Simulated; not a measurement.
# The band structure of Ga₂S₂ 5 layers

Ga₂S₂ 5 layers, with a = 3.592 Å in the plane. The plot shows bands taken from a PBE calculation by the program (a plane-wave cutoff of 420 eV and 18 × 18 × 1 k-points). Zero is the top of the valence band.

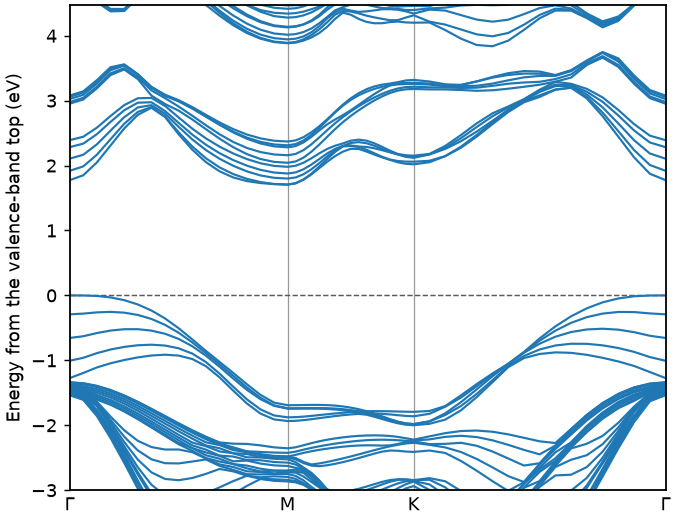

On the lines shown, the highest filled state is at Γ, the lowest empty one at M. The gap between them is 1.71 eV and indirect; the smallest vertical gap is 1.77 eV, at Γ. PBE as a rule gives too small a gap, so the measured one is probably larger.

Measured cost: 6.5 min on 4 threads of Arm Neoverse N1, shared host (SCF, bands and DOS, PBE-D3(BJ), GaS, 20 atoms, k-mesh 18×18×1, cutoff 420 eV).
